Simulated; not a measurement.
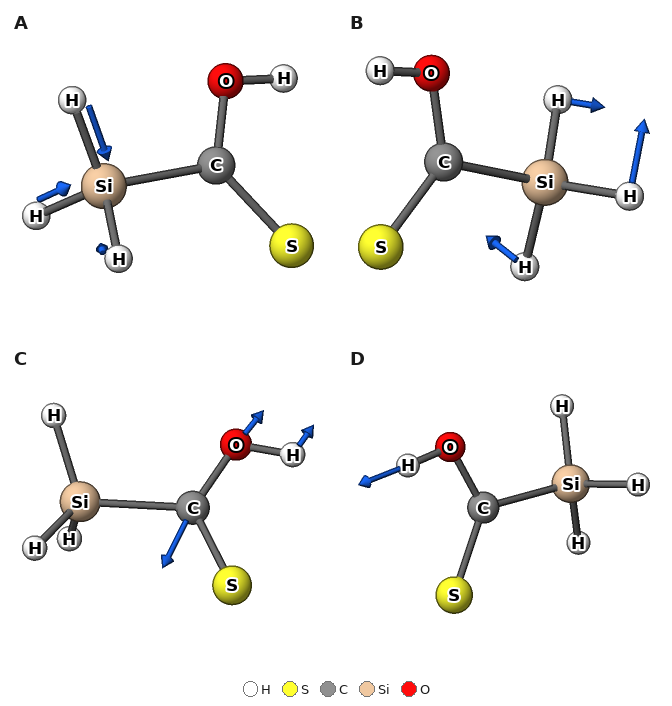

4 normal modes of one molecule or complex, as arrows. Harmonic vibrations computed with RKS PBE0-D4/def2-TZVP at a stationary point of the same level.

### Match the panels to the wavenumbers 933 cm⁻¹, 1296 cm⁻¹, 2235 cm⁻¹, 3670 cm⁻¹.

A: 2235 cm⁻¹, in-phase stretching of 2 Si–H bonds
B: 933 cm⁻¹, H–Si–H bending
C: 1296 cm⁻¹
D: 3670 cm⁻¹, O–H stretching

Timing: the PBE0-D4/def2-TZVP vibrational analysis behind this (8 atoms in its input) needed 65 s (wall time) on 4 threads of Arm Neoverse V1. The host was shared, and the program was a development build.
